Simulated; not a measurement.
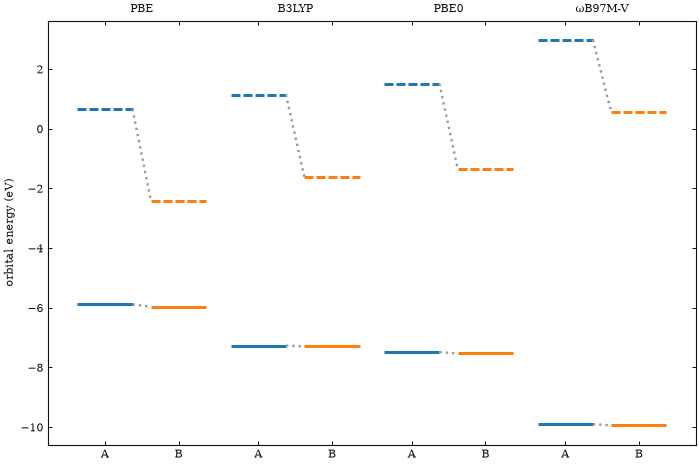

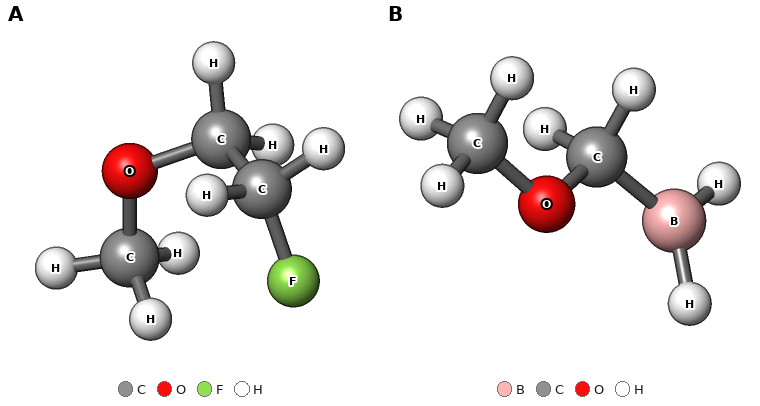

One change: A, C₃H₇FO (SMILES COCCF), becomes B, C₂H₇BO (SMILES BCOC). CH₂F (bound through C) on C is replaced by BH₂. HOMO (solid) and LUMO (dashed) computed in def2-TZVPP at PBE0-D4/def2-TZVP geometries, both minima by their frequencies, gas phase. Empty levels above zero depend strongly on the basis.

> What does the change do to HOMO and LUMO?

PBE: the HOMO falls by 0.08 eV, the LUMO falls by 3.07 eV, and the separation goes from 6.55 to 3.55 eV. B3LYP: the HOMO falls by 0.03 eV, the LUMO falls by 2.76 eV, and the separation goes from 8.41 to 5.68 eV. PBE0: the HOMO falls by 0.04 eV, the LUMO falls by 2.87 eV, and the separation goes from 9.00 to 6.17 eV. ωB97M-V: the HOMO falls by 0.04 eV, the LUMO falls by 2.42 eV, and the separation goes from 12.88 to 10.50 eV.

> Do the functionals agree on the effect?

They agree on the direction for both levels; the HOMO shift lies between −0.08 and −0.03 eV and the LUMO shift between −3.07 and −2.42 eV, while the separations themselves differ by up to 7.0 eV between functionals.

Note: one conformer of each flexible molecule.
